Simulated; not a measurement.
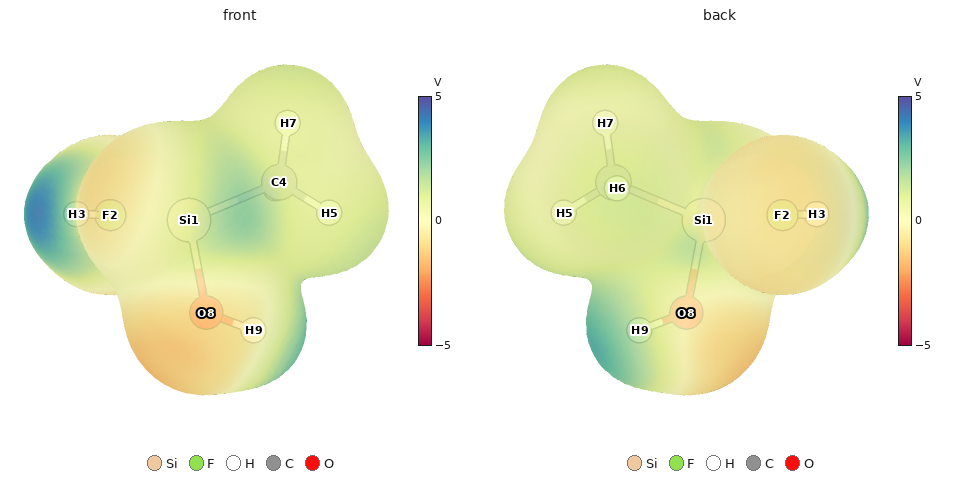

Figure 1: CH$_{4}$OSi···HF. The electrostatic potential painted on the density surface at 0.004 e/bohr³, seen from the front and from behind; the colour scale runs from red (negative) to blue (positive).

Method: RKS PBE/def2-SVPD.

```yaml
atoms:
  - { symbol: Si, position_ang: [0.1557, -0.1749, -0.8507] }
  - { symbol: F, position_ang: [1.5504, 0.3330, 1.5130] }
  - { symbol: H, position_ang: [2.0892, -0.2051, 0.9729] }
  - { symbol: C, position_ang: [-0.9851, 1.3653, -0.7256] }
  - { symbol: H, position_ang: [-2.0488, 1.1494, -0.9624] }
  - { symbol: H, position_ang: [-0.9430, 1.7222, 0.3275] }
  - { symbol: H, position_ang: [-0.6508, 2.2040, -1.3667] }
  - { symbol: O, position_ang: [-0.8687, -1.4153, -0.2813] }
  - { symbol: H, position_ang: [-1.7648, -1.1747, 0.0177] }
```

### Where is the surface potential most negative and most positive?

The most negative region (about −1.5 V, or −35 kcal/mol for a unit charge) lies over O8, the most positive (about +3.9 V, or +90 kcal/mol for a unit charge) over H3. O8 is a likely acceptor of a hydrogen bond.

The PBE/def2-SVPD relaxation behind this (9 atoms in its input) took 14 s (wall time) on 4 threads of Arm Neoverse V2, with a peak memory of 0.16 GiB. Launch command: `dft run input.yaml --threads 4 --pin off --max-ram 5120MiB --backend cpu --events-out ev --progress --plain --runs-dir out`. The host was shared, so the time is rough. The program was a development build.
